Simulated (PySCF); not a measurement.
**C5H11Cl (2-chloro-2-methylbutane): levels of theory compared**

Aim: a comparison of 6 runs (BHLYP/6-31G*, BLYP/6-31G*, PBE/6-31G*, PBE0/6-31G*, SVWN5/6-31G*, revPBE/6-31G*) of C5H11Cl (2-chloro-2-methylbutane). The job is set up through a Python script.

The results are computed with PySCF 2.14.0.

## Step 1: The system as given

C5H11Cl has 17 atoms, charge 0, and is taken as a singlet. As SMILES, `CCC(C)(C)Cl`. The coordinates come from a PBE0-D4/def2-TZVP relaxation. This is one conformer, not always the lowest.

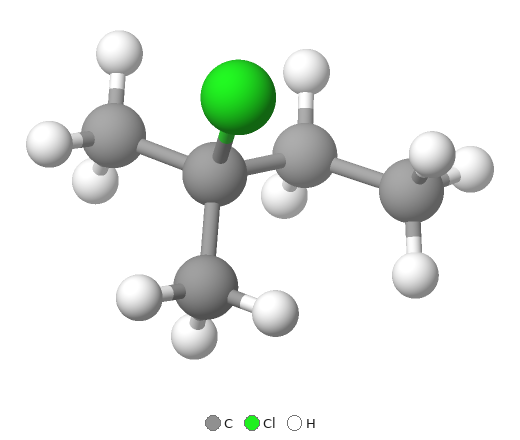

Viewed from a chosen angle; carbon grey, chlorine green, hydrogen white.

## Step 2: The energy at BHLYP/6-31G(d) (spherical functions) (run 1)

File run.py:

```python
from pyscf import gto, dft

system = gto.M(
    atom=[
    ('C', (-1.407280, -0.633920, -1.376350)),
    ('C', (-0.185760, -0.902850, -0.518320)),
    ('C', (0.118570, 0.127490, 0.564780)),
    ('C', (1.363760, -0.269030, 1.333620)),
    ('C', (0.238280, 1.537550, 0.021350)),
    ('Cl', (-1.262020, 0.120850, 1.755800)),
    ('H', (-1.297920, 0.276220, -1.969630)),
    ('H', (-1.568780, -1.459610, -2.072230)),
    ('H', (-2.303180, -0.532770, -0.760930)),
    ('H', (-0.280290, -1.879040, -0.033950)),
    ('H', (0.706930, -0.958000, -1.153860)),
    ('H', (1.262400, -1.272460, 1.749840)),
    ('H', (1.555740, 0.427360, 2.150940)),
    ('H', (2.226160, -0.258780, 0.660240)),
    ('H', (1.037000, 1.572250, -0.726170)),
    ('H', (-0.688480, 1.867970, -0.446580)),
    ('H', (0.484850, 2.236770, 0.821470)),
],
    max_memory=1860,
    basis='6-31g*',
    verbose=4,
    spin=0,
)

calc0 = dft.RKS(system)
calc0.xc = 'bhandhlyp'
calc0.grids.level = 5
calc0.conv_tol = 1e-10
calc0.kernel()
if not calc0.converged:
    calc0 = calc0.newton().run(calc0.mo_coeff, calc0.mo_occ)

energy = calc0.e_tot
print('E(%s) = %.9f' % ('BHLYP', energy))
```

Started as:

```
$ OMP_NUM_THREADS=1 python run.py
```

The log of the run:

```text
PySCF version 2.14.0

[... 85 lines left out ...]
converged SCF energy = -657.217088904132
E(BHLYP) = -657.217088904
```

Wall time 43 s (1 thread of Intel Xeon at 2.70GHz, shared host); peak memory 0.61 GiB.

## Step 3: The energy at BLYP/6-31G(d) (spherical functions) (run 2)

File input.xyz:

```xyz
17

C     -1.407280    -0.633920    -1.376350
C     -0.185760    -0.902850    -0.518320
C      0.118570     0.127490     0.564780
C      1.363760    -0.269030     1.333620
C      0.238280     1.537550     0.021350
Cl    -1.262020     0.120850     1.755800
H     -1.297920     0.276220    -1.969630
H     -1.568780    -1.459610    -2.072230
H     -2.303180    -0.532770    -0.760930
H     -0.280290    -1.879040    -0.033950
H      0.706930    -0.958000    -1.153860
H      1.262400    -1.272460     1.749840
H      1.555740     0.427360     2.150940
H      2.226160    -0.258780     0.660240
H      1.037000     1.572250    -0.726170
H     -0.688480     1.867970    -0.446580
H      0.484850     2.236770     0.821470
```

File input.py:

```python
from pyscf import gto, dft

mol = gto.M(
    atom='input.xyz',
    basis='6-31g*',
    max_memory=1860,
    verbose=4,
)

mf = dft.RKS(mol, xc='blyp')
mf.grids.level = 5
mf.conv_tol = 1e-10
mf.kernel()
if not mf.converged:
    mf = mf.newton().run(mf.mo_coeff, mf.mo_occ)

e_tot = mf.e_tot
print('E = %.10f Eh' % e_tot)
```

Started as:

```
$ OMP_NUM_THREADS=1 python input.py
```

The log of the run:

```text
PySCF version 2.14.0

[... 89 lines left out ...]
converged SCF energy = -657.196579042532
E = -657.1965790425 Eh
```

It took 47 s on 1 thread of Intel Xeon at 2.70GHz, shared host; peak memory 0.61 GiB.

Runs 3 to 5 aren't shown in full; the table further down has their settings and results.

## Step 4: A single-point energy at revPBE/6-31G(d) (spherical functions) (run 6)

File run.py:

```python
# 2-chloro-2-methylbutane
from pyscf import gto, dft

mol = gto.M(
    atom='''
C       -1.407280      -0.633920      -1.376350
C       -0.185760      -0.902850      -0.518320
C        0.118570       0.127490       0.564780
C        1.363760      -0.269030       1.333620
C        0.238280       1.537550       0.021350
Cl      -1.262020       0.120850       1.755800
H       -1.297920       0.276220      -1.969630
H       -1.568780      -1.459610      -2.072230
H       -2.303180      -0.532770      -0.760930
H       -0.280290      -1.879040      -0.033950
H        0.706930      -0.958000      -1.153860
H        1.262400      -1.272460       1.749840
H        1.555740       0.427360       2.150940
H        2.226160      -0.258780       0.660240
H        1.037000       1.572250      -0.726170
H       -0.688480       1.867970      -0.446580
H        0.484850       2.236770       0.821470
''',
    verbose=4,
    charge=0,
    spin=0,
    basis='6-31g*',
    max_memory=1860,
)

mf = dft.RKS(mol, xc='revpbe')
mf.conv_tol = 1e-10
mf.grids.level = 5
mf.kernel()
if not mf.converged:
    mf = mf.newton().run(mf.mo_coeff, mf.mo_occ)

e_tot = mf.e_tot
print('Final energy', e_tot)
```

Started as:

```
$ OMP_NUM_THREADS=1 python run.py
```

The log of the run:

```text
PySCF version 2.14.0

[... 89 lines left out ...]
converged SCF energy = -657.190146056348
Final energy -657.1901460563479
```

Wall time 43 s (1 thread of Intel Xeon at 2.70GHz, shared host); peak memory 0.61 GiB.

## Step 5: Overview of the runs

| run | level | energy (Eh) | dipole moment (D) | HOMO energy (eV) | LUMO energy (eV) | wall time |
| --- | --- | --- | --- | --- | --- | --- |
| 1 | BHLYP/6-31G* (spherical functions) | -657.217089 | 2.33 | -9.34 | 2.38 | 43 s |
| 2 | BLYP/6-31G* (spherical functions) | -657.196579 | 2.15 | -6.41 | 0.20 | 47 s |
| 3 | PBE/6-31G* (spherical functions) | -656.865901 | 2.19 | -6.59 | 0.03 | 45 s |
| 4 | PBE0/6-31G* (spherical functions) | -656.952316 | 2.28 | -8.05 | 1.13 | 44 s |
| 5 | SVWN5/6-31G* (spherical functions) | -653.973335 | 2.22 | -6.69 | -0.14 | 27 s |
| 6 | revPBE/6-31G* (spherical functions) | -657.190146 | 2.20 | -6.55 | 0.10 | 43 s |

## Step 6: Results

| quantity | value |
| --- | --- |
| run 6: total energy | -657.19015 Eh |
| run 6: dipole moment | 2.20 D |
| run 6: HOMO energy | -6.55 eV |
| run 6: LUMO energy | 0.10 eV |
| run 6: HOMO–LUMO gap | 6.66 eV |

The dipole moment (its size) runs from 2.15 D (BLYP/6-31G*) to 2.33 D (BHLYP/6-31G*). The HOMO–LUMO gap runs from 6.55 eV (SVWN5/6-31G*) to 11.72 eV (BHLYP/6-31G*). Totals of different functionals can't be ranked against each other. All runs together took 4.1 min, the longest 47 s.
